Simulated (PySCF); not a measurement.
## Electronic structure of C₇H₁₅FSi in real space

Input file:

```
{"job": {"kind": "nmr", "xc": "PBE0", "basis": "pcSseg-1"}, "charge": 0, "multiplicity": 1}
C     -3.265878    -0.445013     0.513078
C     -1.860791     0.143782     0.538705
C     -1.011002    -0.374936    -0.627611
C      0.369725     0.232974    -0.623007
C      0.492421     1.413785    -1.537315
C      1.386161    -0.198660     0.128878
Si     3.109647     0.593088     0.162536
C      1.253071    -1.381989     1.042105
F      2.382004    -2.175047     0.979322
H     -3.228386    -1.529280     0.593720
H     -3.857318    -0.059336     1.340082
H     -3.770074    -0.189411    -0.416485
H     -1.371576    -0.108179     1.482013
H     -1.923122     1.232813     0.479852
H     -0.960978    -1.464614    -0.573751
H     -1.510007    -0.117266    -1.564359
H      1.446999     1.918185    -1.430053
H     -0.308510     2.125214    -1.336863
H      0.389509     1.085814    -2.572129
H      3.746972     0.441629    -1.147832
H      3.919430    -0.040663     1.198478
H      2.977121     2.018970     0.494115
H      1.168042    -1.062411     2.088588
H      0.414805    -2.039687     0.795488
```

Launched as:

```sh
OMP_NUM_THREADS=1 python probes_run.py task.json out
```

Geometry: GFN2-xTB.

These are results of PBE0/pcSseg-1, SCF density, gas phase, non-relativistic (PySCF), not measurements.

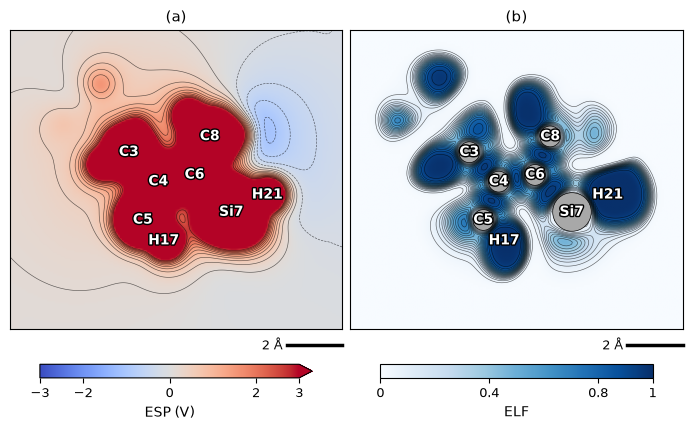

Figure 1. (a) electrostatic potential; (b) ELF on the plane of atoms Si7, C6 and C8. Grey discs cover the atomic cores in the ELF map.

What do the fields say about this system?

Answer. The plane passes through C, Si and H nuclei. C–C (1.34 Å): the ELF peaks at about 0.90 between the atoms (a multiple bond). C–Si (1.90 Å): the ELF peaks at about 0.95 between the atoms (localised, covalent bonding). C–H (1.08 Å): the ELF climbs to about 1 towards the hydrogen, as it does in any bond to H; an ordinary covalent bond to hydrogen. C–C (1.50 Å): the ELF peaks at about 0.95 between the atoms; localised, covalent bonding. Si–H (1.46 Å): the ELF climbs to about 1 towards the hydrogen. In this plane, outside the dense part of the molecule, the potential is most negative (−1.1 V) near F9, which lies off the plane.

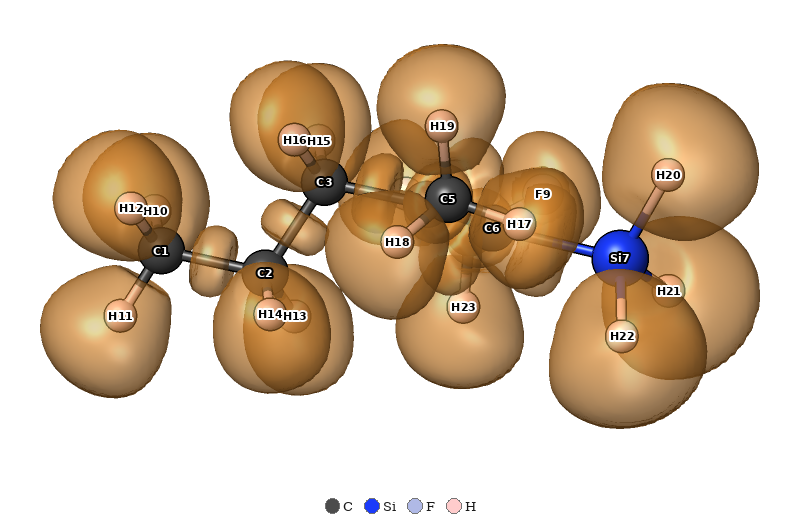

Figure 2. Isosurface of the electron localisation function at 0.75 (orange), seen from one side. Only the valence region is drawn (cores and ρ < 0.01 e/Å³ removed).

Describe the localisation domains.

Answer. At this value the surface marks out six regions between bonded C–C atoms (shared pairs), one region between bonded C–Si atoms (shared pairs), 15 regions around hydrogen nuclei and one region on F in which the atom's valence shell and bonds are merged. Along the contacts the grid gives the following. C–F (1.38 Å): the ELF peaks at about 0.85 between the atoms, as expected for a polar covalent bond.

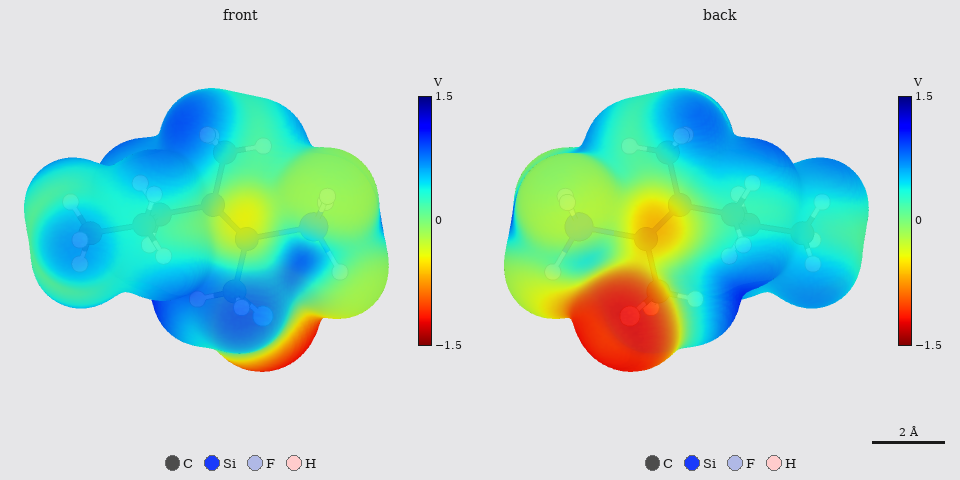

Figure 3. The molecular electrostatic potential painted on the density surface at 0.002 e/bohr³, seen from the front and from behind; the colour scale runs from red (negative) to blue (positive).

Where is the surface potential most negative and most positive?

Answer. The most negative region (about −1.2 V) lies over F9, the most positive (about +1.0 V) over H15 and H24.

How polar is the molecule by this calculation?

Answer. Its dipole moment is 2.85 D.

The PBE0/pcSseg-1 NMR shielding run behind this (24 atoms in its input) took 1.9 min of wall time on one thread of Arm Neoverse N1, with a peak memory of 1.1 GiB. The host was shared, so the time is rough.
